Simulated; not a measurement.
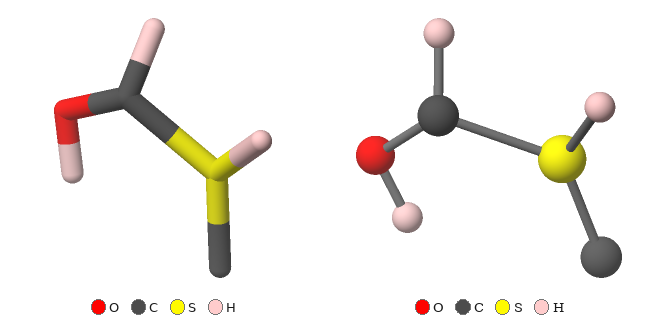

(Drawn from a calculation with the program.)

The same structure drawn twice, from different directions.

Charge −1, singlet.

Identify the structure.

The species is C2H3OS(-). This geometry has C1 symmetry. Coordination, clear cases only: 1 O bent; 1 C trigonal pyramidal.

Run time: the run behind this (7 atoms in its input) took 29 s of wall time on 2 threads of Arm Neoverse V2. The host was shared with other jobs. The program was a development build.
